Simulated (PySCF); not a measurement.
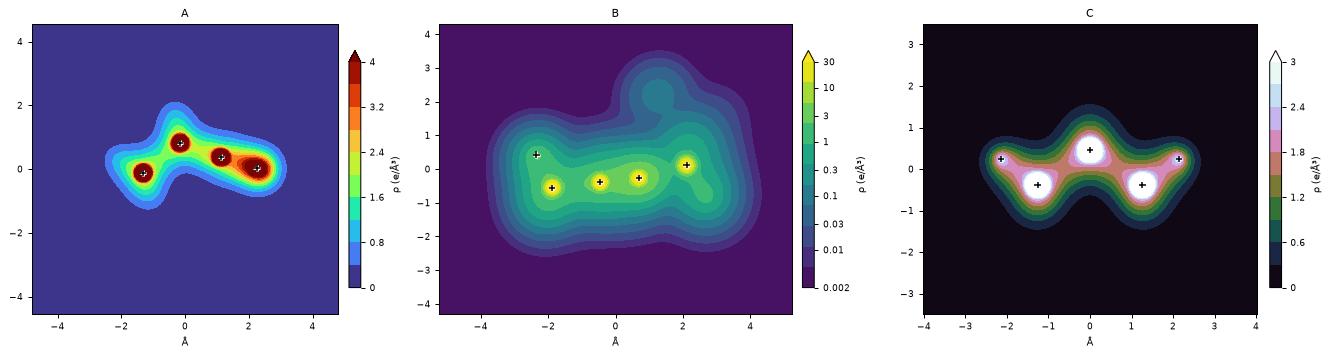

The electron density of 3 systems, each on a plane through atoms (crosses mark nuclei in the plane).

Level of theory: PySCF, PBE0/def2-SVPD, SCF density, gas phase.

System 1: C₃H₈S (SMILES CC(C)S), the plane of atoms C1, C2 and C3. Geometry: GFN2-xTB.

```xyz
12

C     0.5947    1.1430   -0.3380
C     0.1295   -0.0064    0.5398
C    -1.1850   -0.6030    0.0664
S     1.4258   -1.3081    0.6290
H    -0.1333    1.9516   -0.3073
H     0.7028    0.8149   -1.3706
H     1.5530    1.5252    0.0056
H     0.0396    0.3252    1.5772
H    -1.0974   -0.9525   -0.9611
H    -1.4733   -1.4428    0.6941
H    -1.9702    0.1495    0.1096
H     1.4150   -1.5973   -0.6707
```

System 2: C₃H₇BFN (SMILES CC#[N+][BH2-]CF), the plane of atoms C2, C1 and H7. Geometry: GFN2-xTB.

```csv
atom,x (Å),y (Å),z (Å)
C,2.5279,0.4305,-0.5900
C,1.2460,-0.1361,-0.3122
N,0.2199,-0.6006,-0.0880
B,-1.1844,-1.0098,0.0679
C,-2.0262,0.4006,0.0196
F,-1.7050,1.1737,-1.0963
H,2.4500,1.0806,-1.4619
H,2.8672,1.0161,0.2645
H,3.2494,-0.3606,-0.7943
H,-1.4211,-1.7215,-0.8548
H,-1.2958,-1.5384,1.1268
H,-1.8299,1.0466,0.8819
H,-3.1024,0.2195,-0.0420
```

System 3: C₅H₈N (SMILES CCC[CH-]C#N) (charge −1), the plane of atoms C3, C4 and C5. Geometry: GFN2-xTB.

```xyz
14

C     1.4639    0.4778    0.5382
C     0.7440   -0.8616    0.5932
C    -0.5842   -0.8120   -0.2132
C    -1.6258    0.0996    0.3538
C    -1.6585    1.4176    0.0495
N    -1.7861    2.5435   -0.2690
H     1.8721    0.6508   -0.4572
H     2.2796    0.5307    1.2623
H     0.7453    1.2690    0.7476
H     0.5094   -1.1052    1.6350
H     1.3980   -1.6565    0.2064
H    -0.3386   -0.5048   -1.2379
H    -0.9673   -1.8470   -0.2628
H    -2.0525   -0.2024    1.3120
```

**Match each panel to its system.**

Panel A is system 3, C₅H₈N: the plane holds C and N. C–N (1.18 Å): the density is about 3.3 e/Å³ at the midpoint. Panel B is system 2, C₃H₇BFN: the plane holds C, N, B and H. C–N (1.15 Å): ρ is about 3.5 e/Å³ halfway. Panel C is system 1, C₃H₈S: the plane holds C and H. C–C (1.52 Å): ρ at the midpoint is about 1.7 e/Å³.

Timing: 3 timed runs behind this (TDDFT PBE0/def2-SVPD; inputs of 12 to 14 atoms) took 22 to 40 s of wall time each, on one thread of Arm Neoverse N1. The hosts were shared with other jobs.
